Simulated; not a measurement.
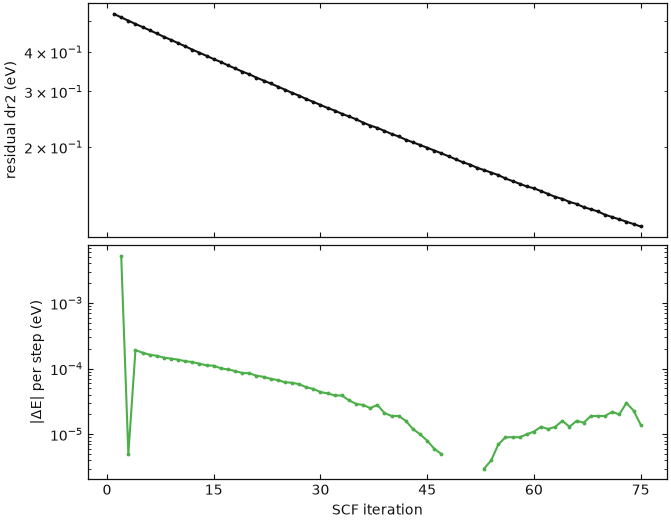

The plot shows the SCF iterations of a calculation: density residual dr2, step-to-step change of the Harris–Foulkes energy. Energy differences below 3 × 10⁻⁶ eV aren't drawn. The starting density is a sum of atomic densities corrected by a trained network.

IrRu4 (10 atoms in the cell), run with an electronic-structure code.

```
crystal:
  lattice:
    - [2.7269720561, 0.0, 0.0]
    - [-1.3634860281, 2.361627076, 0.0]
    - [0.0, 0.0, 21.5919258026]
  atoms:
    - { symbol: Ru, position: [0.3333333333, 0.6666666667, 0.6482593904] }
    - { symbol: Ru, position: [0.3333333333, 0.6666666667, 0.8517406096] }
    - { symbol: Ru, position: [0.3333333333, 0.6666666667, 0.0497830399] }
    - { symbol: Ru, position: [0.3333333333, 0.6666666667, 0.4502169601] }
    - { symbol: Ru, position: [0.6666666667, 0.3333333333, 0.9502169601] }
    - { symbol: Ru, position: [0.6666666667, 0.3333333333, 0.1482593904] }
    - { symbol: Ru, position: [0.6666666667, 0.3333333333, 0.3517406096] }
    - { symbol: Ru, position: [0.6666666667, 0.3333333333, 0.5497830399] }
    - { symbol: Ir, position: [0.3333333333, 0.6666666667, 0.25] }
    - { symbol: Ir, position: [0.6666666667, 0.3333333333, 0.75] }
basis:
  ecutwfc: 420
kpoints:
  mp_grid: { grid: [18, 18, 2] }
hamiltonian:
  xc: pbe
scf:
  occupations: { method: gaussian, width: 0.1 }
  mixing: { algorithm: anderson, beta: 0.005, ndim: 1 }
  max_iter: 75
output:
  forces: true
  eigenvalues: true
  stress: true
```

Run as:
```bash
dft run input.yaml --threads 1 --pin off --max-ram 2560MiB --backend cpu --events-out ev --progress --plain --runs-dir out
```

> Did the calculation converge?

The run gave up at step 75 without converging. The residual only creeps down, by about 2 % a step, and is still near 0.11 when the run stops. From the first spectrum the program read the system as a metal and chose the Kerker preconditioner.

> What is the residual at the start and at the end?

It starts near 0.5 and ends near 0.11 eV.

> What lies behind the failure?

The input holds a fault, mixing far too weak: scf.mixing set to {"algorithm": "anderson", "beta": 0.005, "ndim": 1}.
